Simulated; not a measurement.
**Run report: GaNH₆O₂, molecular dynamics (part 1 of 3)**

GaNH₆O₂, computed with RKS BLYP/def2-SVP.

It belongs to a series of runs on one base structure; here: dynamics from the highest image of the converged band. Figures and captions count atoms from 1; the log counts them from 0 in places.

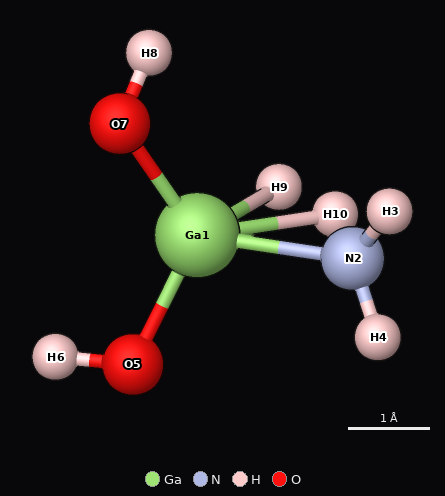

**Figure 1.** The input geometry (ball-and-stick view, seen at a tilt; atoms are numbered from 1 in the order of the input). Sticks mark near contacts. Bond lengths as drawn: Ga–H 1.93 to 1.94 Å, Ga–N 1.99 Å, Ga–O 1.81 to 1.82 Å, H–N 1.03 Å and H–O 0.98 Å.

## Summary

| quantity | value |
| --- | --- |
| outcome | finished |
| mean temperature over the second half | 890 K |
| trajectory | 200 steps, 100 fs |
| ensemble | nve |
| temperature in the input | 300.0 K |
| time step | 0.5 fs |
| potential energy (last step) | −58049.9932 eV |
| mean-field energy (last step) | −58049.9932 eV |
| largest force (length of the vector) (last step) | 3.144 eV/Å |
| hardware | 2 threads of AMD EPYC (Zen 3), 192 GiB of memory available, shared host |
| wall time | 4.3 min (CPU time 8.4 min) |
| peak memory | 0.15 GiB |

## Notes

So short a trajectory is not equilibrated.

## Input
```yaml
crystal:
  periodic: [false, false, false]
  atoms:
    - { symbol: Ga, position_ang: [0.005274, -0.060385, 0.180945] }
    - { symbol: "N", position_ang: [-0.01497, 0.247435, 2.144291] }
    - { symbol: H, position_ang: [-0.790747, -0.130707, 2.70751] }
    - { symbol: H, position_ang: [0.868323, 0.088526, 2.651859] }
    - { symbol: O, position_ang: [1.707179, -0.363981, -0.360055] }
    - { symbol: H, position_ang: [1.75516, -0.565819, -1.314132] }
    - { symbol: O, position_ang: [-1.387781, -0.823335, -0.706317] }
    - { symbol: H, position_ang: [-2.218356, -0.317254, -0.619819] }
    - { symbol: H, position_ang: [-0.328587, 1.822322, 0.464161] }
    - { symbol: H, position_ang: [-0.222594, 1.443098, 1.390457] }
basis:
  gaussian: { orbitals: def2-SVP }
hamiltonian:
  xc: blyp
md:
  timestep: 0.5
  n_steps: 200
  ensemble: nve
  temperature: 300.0
  initial_velocities: maxwell_boltzmann
  seed: 5181
```

Launch command:
```bash
dft run input.yaml --threads 2 --pin off --max-ram 3072MiB --backend cpu --events-out ev --progress --plain --runs-dir out
```

## What the program printed
```
Engine: dft, x86_64-unknown-linux-gnu
Functional definition: BLYP
  parameter beta = 0.0042
  parameter a = 0.04918
  parameter b = 0.132
  parameter c = 0.2533
  parameter d = 0.349
  exchange = b88_x(beta = beta)
  correlation = lyp_c(a = a, b = b, c = c, d = d)
1161 factors; their error is unknown
mean field evaluation 1: about -58028.7220 eV, gradient 1.1e2 eV
mean field evaluation 2: about -57923.5161 eV, gradient 2.4e2 eV
mean field evaluation 4: about -58047.6770 eV, gradient 3.0e1 eV
mean field evaluation 8: about -58049.5422 eV, gradient 2.6e-1 eV
mean field evaluation 16: about -58049.4945 eV, gradient 3.1e-4 eV
mean field -58049.49450386 eV, -2133.2795756562 hartree, gradient 1.6e-5 eV, S^2 0.000000; 0 other end points of the search recorded, 0 dependent functions left out
the calculation of the forces begins
reference -58049.49484846 eV, -2133.2795883201 hartree; 30, 30 occupied and 74, 74 virtual orbitals, 1161 factors
md step     0: t =     0.00 fs  T =   300.0 K  F+E_penalty+E_count = -58049.49450386 eV  E_kin = 0.310224 eV  conserved = -58049.18427986 eV  (29 SCF iters)
these checks for a lower state are left out or cut short: starts, cluster_reference, orbital_swaps, neighbouring_geometries, increment
1161 factors; their error is unknown
mean field -58049.48899397 eV, -2133.2793731715 hartree, gradient 1.2e-5 eV, S^2 0.000000; 0 other end points of the search recorded, 0 dependent functions left out
the calculation of the forces begins
reference -58049.48933764 eV, -2133.2793858011 hartree; 30, 30 occupied and 74, 74 virtual orbitals, 1161 factors
md step     1: t =     0.50 fs  T =   294.8 K  F+E_penalty+E_count = -58049.48899397 eV  E_kin = 0.304808 eV  conserved = -58049.18418570 eV  (32 SCF iters)
[... from here on the SCF iterations and repeated set-up lines of each step are left out, up to the last step ...]
md step     2: t =     1.00 fs  T =   280.4 K  F+E_penalty+E_count = -58049.47383260 eV  E_kin = 0.289927 eV  conserved = -58049.18390516 eV  (32 SCF iters)
md step     3: t =     1.50 fs  T =   261.0 K  F+E_penalty+E_count = -58049.45342486 eV  E_kin = 0.269871 eV  conserved = -58049.18355388 eV  (31 SCF iters)
md step     4: t =     2.00 fs  T =   241.7 K  F+E_penalty+E_count = -58049.43322463 eV  E_kin = 0.249931 eV  conserved = -58049.18329405 eV  (32 SCF iters)
md step     5: t =     2.50 fs  T =   226.3 K  F+E_penalty+E_count = -58049.41726073 eV  E_kin = 0.234023 eV  conserved = -58049.18323748 eV  (33 SCF iters)
md step     6: t =     3.00 fs  T =   215.7 K  F+E_penalty+E_count = -58049.40644851 eV  E_kin = 0.223077 eV  conserved = -58049.18337134 eV  (31 SCF iters)
md step     7: t =     3.50 fs  T =   208.1 K  F+E_penalty+E_count = -58049.39876327 eV  E_kin = 0.215186 eV  conserved = -58049.18357717 eV  (31 SCF iters)
md step     8: t =     4.00 fs  T =   200.5 K  F+E_penalty+E_count = -58049.39101283 eV  E_kin = 0.207292 eV  conserved = -58049.18372076 eV  (32 SCF iters)
md step     9: t =     4.50 fs  T =   190.7 K  F+E_penalty+E_count = -58049.38090105 eV  E_kin = 0.197173 eV  conserved = -58049.18372820 eV  (32 SCF iters)
md step    10: t =     5.00 fs  T =   178.5 K  F+E_penalty+E_count = -58049.36821447 eV  E_kin = 0.184610 eV  conserved = -58049.18360403 eV  (31 SCF iters)
md step    11: t =     5.50 fs  T =   165.8 K  F+E_penalty+E_count = -58049.35481948 eV  E_kin = 0.171416 eV  conserved = -58049.18340319 eV  (33 SCF iters)
md step    12: t =     6.00 fs  T =   155.3 K  F+E_penalty+E_count = -58049.34382851 eV  E_kin = 0.160629 eV  conserved = -58049.18319967 eV  (32 SCF iters)
md step    13: t =     6.50 fs  T =   150.2 K  F+E_penalty+E_count = -58049.33841772 eV  E_kin = 0.155350 eV  conserved = -58049.18306771 eV  (32 SCF iters)
md step    14: t =     7.00 fs  T =   152.4 K  F+E_penalty+E_count = -58049.34064367 eV  E_kin = 0.157580 eV  conserved = -58049.18306351 eV  (33 SCF iters)
md step    15: t =     7.50 fs  T =   161.8 K  F+E_penalty+E_count = -58049.35054680 eV  E_kin = 0.167338 eV  conserved = -58049.18320896 eV  (33 SCF iters)
md step    16: t =     8.00 fs  T =   176.3 K  F+E_penalty+E_count = -58049.36582998 eV  E_kin = 0.182356 eV  conserved = -58049.18347353 eV  (31 SCF iters)
md step    17: t =     8.50 fs  T =   192.0 K  F+E_penalty+E_count = -58049.38236623 eV  E_kin = 0.198593 eV  conserved = -58049.18377326 eV  (32 SCF iters)
md step    18: t =     9.00 fs  T =   204.6 K  F+E_penalty+E_count = -58049.39553501 eV  E_kin = 0.211541 eV  conserved = -58049.18399384 eV  (30 SCF iters)
md step    19: t =     9.50 fs  T =   210.8 K  F+E_penalty+E_count = -58049.40198814 eV  E_kin = 0.217947 eV  conserved = -58049.18404154 eV  (32 SCF iters)
md step    20: t =    10.00 fs  T =   210.0 K  F+E_penalty+E_count = -58049.40106371 eV  E_kin = 0.217165 eV  conserved = -58049.18389862 eV  (32 SCF iters)
md step    21: t =    10.50 fs  T =   204.4 K  F+E_penalty+E_count = -58049.39500897 eV  E_kin = 0.211359 eV  conserved = -58049.18364998 eV  (32 SCF iters)
md step    22: t =    11.00 fs  T =   197.5 K  F+E_penalty+E_count = -58049.38765982 eV  E_kin = 0.204218 eV  conserved = -58049.18344212 eV  (32 SCF iters)
md step    23: t =    11.50 fs  T =   192.3 K  F+E_penalty+E_count = -58049.38221937 eV  E_kin = 0.198832 eV  conserved = -58049.18338758 eV  (32 SCF iters)
md step    24: t =    12.00 fs  T =   189.6 K  F+E_penalty+E_count = -58049.37956302 eV  E_kin = 0.196076 eV  conserved = -58049.18348720 eV  (32 SCF iters)
md step    25: t =    12.50 fs  T =   188.2 K  F+E_penalty+E_count = -58049.37820676 eV  E_kin = 0.194566 eV  conserved = -58049.18364091 eV  (32 SCF iters)
md step    26: t =    13.00 fs  T =   185.7 K  F+E_penalty+E_count = -58049.37578539 eV  E_kin = 0.192053 eV  conserved = -58049.18373206 eV  (32 SCF iters)
md step    27: t =    13.50 fs  T =   181.0 K  F+E_penalty+E_count = -58049.37082991 eV  E_kin = 0.187129 eV  conserved = -58049.18370089 eV  (32 SCF iters)
md step    28: t =    14.00 fs  T =   174.2 K  F+E_penalty+E_count = -58049.36374063 eV  E_kin = 0.180183 eV  conserved = -58049.18355726 eV  (32 SCF iters)
md step    29: t =    14.50 fs  T =   167.6 K  F+E_penalty+E_count = -58049.35670438 eV  E_kin = 0.173354 eV  conserved = -58049.18335039 eV  (33 SCF iters)
md step    30: t =    15.00 fs  T =   164.2 K  F+E_penalty+E_count = -58049.35295964 eV  E_kin = 0.169822 eV  conserved = -58049.18313750 eV  (33 SCF iters)
md step    31: t =    15.50 fs  T =   167.2 K  F+E_penalty+E_count = -58049.35589044 eV  E_kin = 0.172920 eV  conserved = -58049.18297046 eV  (31 SCF iters)
md step    32: t =    16.00 fs  T =   179.2 K  F+E_penalty+E_count = -58049.36818193 eV  E_kin = 0.185285 eV  conserved = -58049.18289726 eV  (31 SCF iters)
md step    33: t =    16.50 fs  T =   201.2 K  F+E_penalty+E_count = -58049.39105491 eV  E_kin = 0.208092 eV  conserved = -58049.18296299 eV  (32 SCF iters)
md step    34: t =    17.00 fs  T =   232.5 K  F+E_penalty+E_count = -58049.42359598 eV  E_kin = 0.240396 eV  conserved = -58049.18319958 eV  (32 SCF iters)
md step    35: t =    17.50 fs  T =   269.6 K  F+E_penalty+E_count = -58049.46236500 eV  E_kin = 0.278764 eV  conserved = -58049.18360134 eV  (32 SCF iters)
md step    36: t =    18.00 fs  T =   307.1 K  F+E_penalty+E_count = -58049.50162699 eV  E_kin = 0.317525 eV  conserved = -58049.18410165 eV  (32 SCF iters)
md step    37: t =    18.50 fs  T =   338.4 K  F+E_penalty+E_count = -58049.53453542 eV  E_kin = 0.349976 eV  conserved = -58049.18455965 eV  (30 SCF iters)
md step    38: t =    19.00 fs  T =   358.4 K  F+E_penalty+E_count = -58049.55541219 eV  E_kin = 0.370649 eV  conserved = -58049.18476310 eV  (32 SCF iters)
md step    39: t =    19.50 fs  T =   366.0 K  F+E_penalty+E_count = -58049.56294086 eV  E_kin = 0.378455 eV  conserved = -58049.18448580 eV  (33 SCF iters)
md step    40: t =    20.00 fs  T =   367.0 K  F+E_penalty+E_count = -58049.56321653 eV  E_kin = 0.379542 eV  conserved = -58049.18367418 eV  (31 SCF iters)
md step    41: t =    20.50 fs  T =   374.3 K  F+E_penalty+E_count = -58049.56980748 eV  E_kin = 0.387084 eV  conserved = -58049.18272355 eV  (31 SCF iters)
md step    42: t =    21.00 fs  T =   401.2 K  F+E_penalty+E_count = -58049.59727464 eV  E_kin = 0.414855 eV  conserved = -58049.18241964 eV  (31 SCF iters)
md step    43: t =    21.50 fs  T =   451.3 K  F+E_penalty+E_count = -58049.64987252 eV  E_kin = 0.466693 eV  conserved = -58049.18317941 eV  (31 SCF iters)
md step    44: t =    22.00 fs  T =   514.0 K  F+E_penalty+E_count = -58049.71600489 eV  E_kin = 0.531535 eV  conserved = -58049.18446965 eV  (31 SCF iters)
md step    45: t =    22.50 fs  T =   571.1 K  F+E_penalty+E_count = -58049.77593657 eV  E_kin = 0.590563 eV  conserved = -58049.18537366 eV  (31 SCF iters)
md step    46: t =    23.00 fs  T =   608.9 K  F+E_penalty+E_count = -58049.81510691 eV  E_kin = 0.629633 eV  conserved = -58049.18547440 eV  (31 SCF iters)
md step    47: t =    23.50 fs  T =   624.6 K  F+E_penalty+E_count = -58049.83083432 eV  E_kin = 0.645882 eV  conserved = -58049.18495210 eV  (30 SCF iters)
md step    48: t =    24.00 fs  T =   624.8 K  F+E_penalty+E_count = -58049.83027059 eV  E_kin = 0.646085 eV  conserved = -58049.18418527 eV  (31 SCF iters)
md step    49: t =    24.50 fs  T =   620.3 K  F+E_penalty+E_count = -58049.82487106 eV  E_kin = 0.641403 eV  conserved = -58049.18346835 eV  (32 SCF iters)
md step    50: t =    25.00 fs  T =   621.6 K  F+E_penalty+E_count = -58049.82571641 eV  E_kin = 0.642754 eV  conserved = -58049.18296221 eV  (32 SCF iters)
md step    51: t =    25.50 fs  T =   636.3 K  F+E_penalty+E_count = -58049.84074728 eV  E_kin = 0.657996 eV  conserved = -58049.18275135 eV  (32 SCF iters)
md step    52: t =    26.00 fs  T =   667.6 K  F+E_penalty+E_count = -58049.87324819 eV  E_kin = 0.690347 eV  conserved = -58049.18290155 eV  (31 SCF iters)
md step    53: t =    26.50 fs  T =   713.0 K  F+E_penalty+E_count = -58049.92080004 eV  E_kin = 0.737330 eV  conserved = -58049.18347005 eV  (31 SCF iters)
md step    54: t =    27.00 fs  T =   764.1 K  F+E_penalty+E_count = -58049.97459093 eV  E_kin = 0.790142 eV  conserved = -58049.18444932 eV  (31 SCF iters)
md step    55: t =    27.50 fs  T =   806.9 K  F+E_penalty+E_count = -58050.02000342 eV  E_kin = 0.834380 eV  conserved = -58049.18562346 eV  (31 SCF iters)
md step    56: t =    28.00 fs  T =   826.1 K  F+E_penalty+E_count = -58050.04059543 eV  E_kin = 0.854208 eV  conserved = -58049.18638769 eV  (32 SCF iters)
md step    57: t =    28.50 fs  T =   814.2 K  F+E_penalty+E_count = -58050.02772902 eV  E_kin = 0.841899 eV  conserved = -58049.18582953 eV  (29 SCF iters)
md step    58: t =    29.00 fs  T =   783.1 K  F+E_penalty+E_count = -58049.99341841 eV  E_kin = 0.809754 eV  conserved = -58049.18366424 eV  (30 SCF iters)
md step    59: t =    29.50 fs  T =   764.4 K  F+E_penalty+E_count = -58049.97201749 eV  E_kin = 0.790457 eV  conserved = -58049.18156094 eV  (31 SCF iters)
md step    60: t =    30.00 fs  T =   785.8 K  F+E_penalty+E_count = -58049.99452779 eV  E_kin = 0.812587 eV  conserved = -58049.18194050 eV  (31 SCF iters)
md step    61: t =    30.50 fs  T =   842.1 K  F+E_penalty+E_count = -58050.05523039 eV  E_kin = 0.870781 eV  conserved = -58049.18444938 eV  (31 SCF iters)
md step    62: t =    31.00 fs  T =   899.6 K  F+E_penalty+E_count = -58050.11665211 eV  E_kin = 0.930208 eV  conserved = -58049.18644407 eV  (31 SCF iters)
md step    63: t =    31.50 fs  T =   928.4 K  F+E_penalty+E_count = -58050.14663477 eV  E_kin = 0.960051 eV  conserved = -58049.18658353 eV  (32 SCF iters)
md step    64: t =    32.00 fs  T =   922.9 K  F+E_penalty+E_count = -58050.13982778 eV  E_kin = 0.954392 eV  conserved = -58049.18543604 eV  (32 SCF iters)
md step    65: t =    32.50 fs  T =   897.0 K  F+E_penalty+E_count = -58050.11155409 eV  E_kin = 0.927552 eV  conserved = -58049.18400168 eV  (32 SCF iters)
md step    66: t =    33.00 fs  T =   870.6 K  F+E_penalty+E_count = -58050.08313068 eV  E_kin = 0.900234 eV  conserved = -58049.18289671 eV  (32 SCF iters)
md step    67: t =    33.50 fs  T =   860.0 K  F+E_penalty+E_count = -58050.07171119 eV  E_kin = 0.889354 eV  conserved = -58049.18235734 eV  (32 SCF iters)
md step    68: t =    34.00 fs  T =   873.6 K  F+E_penalty+E_count = -58050.08584973 eV  E_kin = 0.903409 eV  conserved = -58049.18244107 eV  (31 SCF iters)
md step    69: t =    34.50 fs  T =   910.0 K  F+E_penalty+E_count = -58050.12419606 eV  E_kin = 0.941049 eV  conserved = -58049.18314752 eV  (31 SCF iters)
md step    70: t =    35.00 fs  T =   958.5 K  F+E_penalty+E_count = -58050.17556191 eV  E_kin = 0.991157 eV  conserved = -58049.18440472 eV  (29 SCF iters)
md step    71: t =    35.50 fs  T =  1000.6 K  F+E_penalty+E_count = -58050.22058884 eV  E_kin = 1.034679 eV  conserved = -58049.18590952 eV  (30 SCF iters)
md step    72: t =    36.00 fs  T =  1015.8 K  F+E_penalty+E_count = -58050.23734487 eV  E_kin = 1.050449 eV  conserved = -58049.18689559 eV  (30 SCF iters)
md step    73: t =    36.50 fs  T =   993.6 K  F+E_penalty+E_count = -58050.21367126 eV  E_kin = 1.027423 eV  conserved = -58049.18624832 eV  (30 SCF iters)
md step    74: t =    37.00 fs  T =   947.0 K  F+E_penalty+E_count = -58050.16295736 eV  E_kin = 0.979251 eV  conserved = -58049.18370634 eV  (30 SCF iters)
md step    75: t =    37.50 fs  T =   912.6 K  F+E_penalty+E_count = -58050.12505625 eV  E_kin = 0.943684 eV  conserved = -58049.18137232 eV  (31 SCF iters)
md step    76: t =    38.00 fs  T =   921.1 K  F+E_penalty+E_count = -58050.13437877 eV  E_kin = 0.952468 eV  conserved = -58049.18191120 eV  (29 SCF iters)
md step    77: t =    38.50 fs  T =   965.7 K  F+E_penalty+E_count = -58050.18320460 eV  E_kin = 0.998626 eV  conserved = -58049.18457869 eV  (31 SCF iters)
md step    78: t =    39.00 fs  T =  1010.7 K  F+E_penalty+E_count = -58050.23160371 eV  E_kin = 1.045101 eV  conserved = -58049.18650275 eV  (31 SCF iters)
md step    79: t =    39.50 fs  T =  1026.4 K  F+E_penalty+E_count = -58050.24795340 eV  E_kin = 1.061405 eV  conserved = -58049.18654835 eV  (31 SCF iters)
md step    80: t =    40.00 fs  T =  1008.3 K  F+E_penalty+E_count = -58050.22810260 eV  E_kin = 1.042688 eV  conserved = -58049.18541444 eV  (31 SCF iters)
md step    81: t =    40.50 fs  T =   970.2 K  F+E_penalty+E_count = -58050.18728642 eV  E_kin = 1.003250 eV  conserved = -58049.18403673 eV  (31 SCF iters)
md step    82: t =    41.00 fs  T =   931.4 K  F+E_penalty+E_count = -58050.14610260 eV  E_kin = 0.963153 eV  conserved = -58049.18295002 eV  (31 SCF iters)
md step    83: t =    41.50 fs  T =   908.1 K  F+E_penalty+E_count = -58050.12147213 eV  E_kin = 0.939091 eV  conserved = -58049.18238091 eV  (31 SCF iters)
md step    84: t =    42.00 fs  T =   909.0 K  F+E_penalty+E_count = -58050.12237567 eV  E_kin = 0.939943 eV  conserved = -58049.18243261 eV  (31 SCF iters)
md step    85: t =    42.50 fs  T =   933.0 K  F+E_penalty+E_count = -58050.14791189 eV  E_kin = 0.964756 eV  conserved = -58049.18315550 eV  (31 SCF iters)
```
